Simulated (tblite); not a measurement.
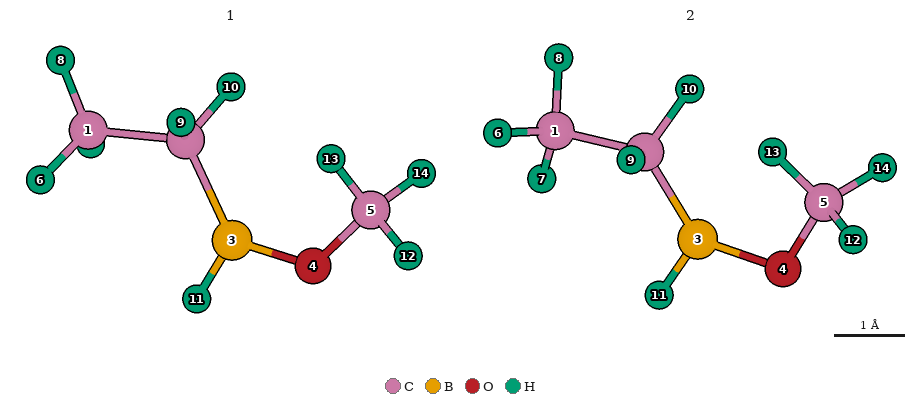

Two geometries of C₃H₉BO, drawn at one scale. One is the start of a relaxation, the other its converged end. A ball-and-stick model, seen at a tilt.

Method: GFN2-xTB geometry optimisation, gas phase (tblite). 

**Which of the two is the end point?**

Structure 1 is the relaxed one. After 65 geometry steps the energy has fallen by 65.8 kJ/mol. The atom that moves furthest after the best rigid fit is an H atom (0.76 Å). By element the largest moves are H 0.76 Å, C 0.23 Å, B 0.23 Å, O 0.20 Å. Some distances before and after: B–O 1.434 → 1.329 Å, C–H 1.135 → 1.095 Å, B–C 1.567 → 1.599 Å, C–C 1.499 → 1.529 Å. Bond angles that change, for instance: B–O–C 114.3° → 126.0°, C–B–O 119.8° → 124.5°, H–C–H 111.2° → 108.1°. Among other motions, groups turn about C–C by about 55°.

Time and hardware: the GFN2-xTB geometry optimisation behind this (14 atoms in its input) needed 0.25 s (wall time) on one thread of Arm Neoverse V1, with a peak memory of 0.18 GiB. The host was shared, so the time is rough.
